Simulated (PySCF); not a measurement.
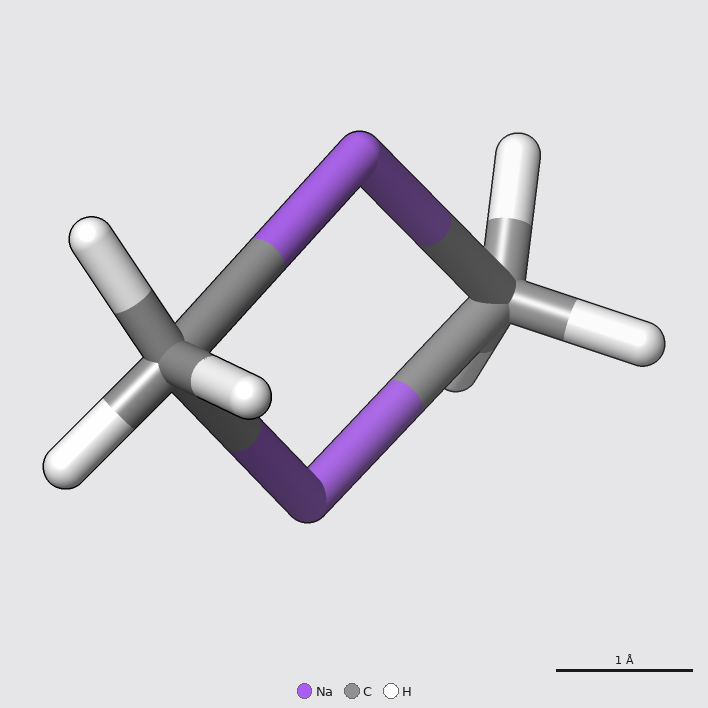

Rendered structure (stick style).

What does the picture show?

Formula C2H6Na2. Coordination, clear cases only: 2 Na bent.

More results for the same structure follow; atom numbers are the same in all pictures, views and colours differ. The geometry was computed by an optimisation with PBE0-D3(BJ)/def2-SVP. No frequency run is at hand to confirm it as a minimum.

### Geometry

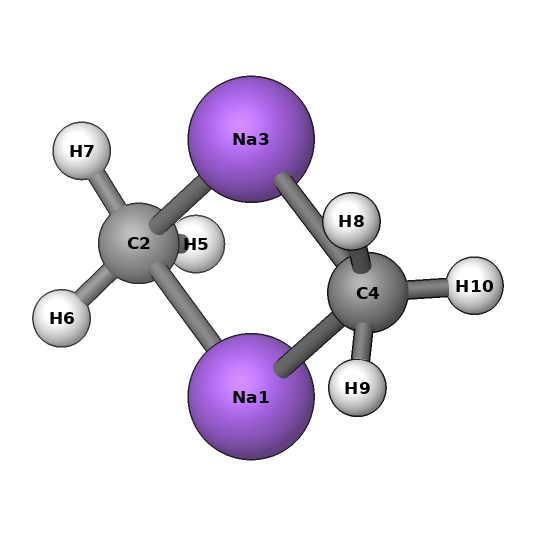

Numbered structure. No frequency run is at hand to confirm it as a minimum.

List the bonds and their lengths.

```tsv
bond	length (Å)
Na1–C2	2.467
Na1–C4	2.468
C2–Na3	2.471
C2–H5	1.111
C2–H6	1.112
C2–H7	1.113
Na3–C4	2.469
C4–H8	1.112
C4–H9	1.113
C4–H10	1.110
```

### Core levels

No frequency run is at hand to confirm it as a minimum. Method: delta-SCF UKS SCAN, pcX-2 on the ionised atom (unc-x2c-TZVPall on a metal), pcseg-1 elsewhere, spin-free X2C (PySCF 2.14.0).

Give the core-electron binding energies (to vacuum) of Na1 1s, C2 1s.

| atom | level | binding energy (eV) |
| --- | --- | --- |
| Na1 | 1s | 1077.5 |
| C2 | 1s | 287.8 |

### NMR shielding

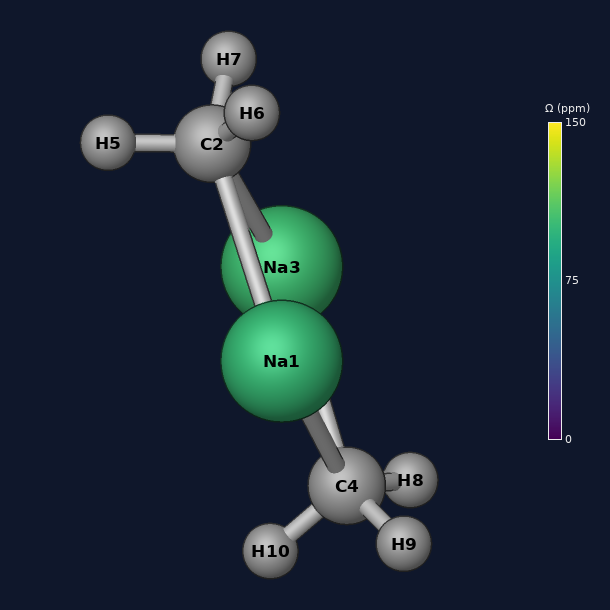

The Na atoms are coloured by the span of their shielding tensor. No frequency run is at hand to confirm it as a minimum. Properties computed with GIAO B3LYP/pcSseg-1 NMR shielding, non-relativistic, gas phase (PySCF 2.14.0). Principal shieldings σ11 ≤ σ22 ≤ σ33, span Ω = σ33 − σ11, skew κ = 3(σiso − σ22)/Ω.

Give the shielding tensors of the Na atoms.

```json
{"atom": "Na1", "σ11": "480.7", "σ22": "491.7", "σ33": "582.2", "σiso": "518.2", "Ω": "101.5", "κ": "0.78"}
{"atom": "Na3", "σ11": "478.8", "σ22": "491.7", "σ33": "582.5", "σiso": "517.7", "Ω": "103.8", "κ": "0.75"}
```

Shieldings and span in ppm.

### Excitation

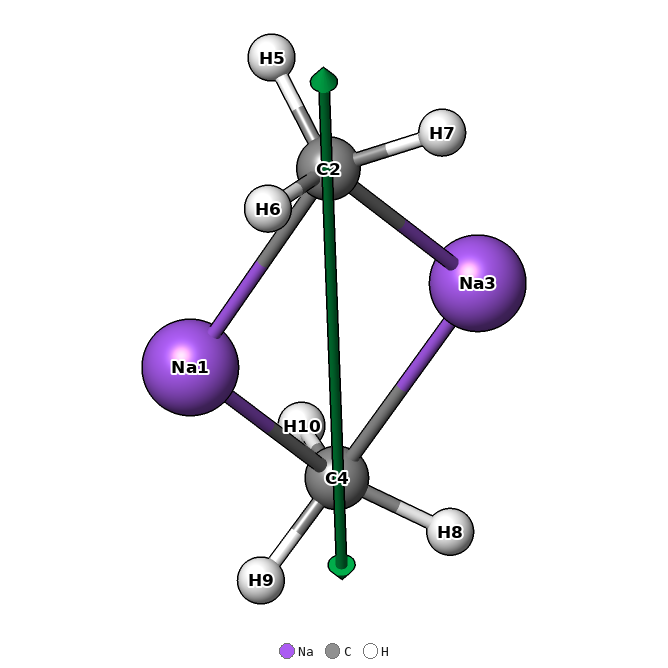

The double arrow shows the direction of the transition dipole to excited singlet state 1 (its length means nothing). No frequency run is at hand to confirm it as a minimum. Properties computed with TDDFT ωB97X-D/def2-SVPD, vertical, gas phase, core orbitals frozen in the response (PySCF 2.14.0).

How is the transition polarised?

Close to the long direction C2···C4.

Give its energy, strength and character.

3.73 eV (332 nm), oscillator strength 0.096, mainly HOMO → LUMO+1 (weight 0.83); transition dipole 2.61 D.

Run times: 4 timed runs behind this (inputs of 10 atoms) needed 4.9 to 28 s of wall time each, on one thread (processor not recorded). Among them: B3LYP/pcSseg-1 NMR shielding, 4.9 s; TDDFT wB97X-D/def2-SVPD, 26 s; PBE0-D3(BJ)/def2-SVP geometry optimisation, 28 s. The times give a sense of scale, and aren't a controlled comparison.
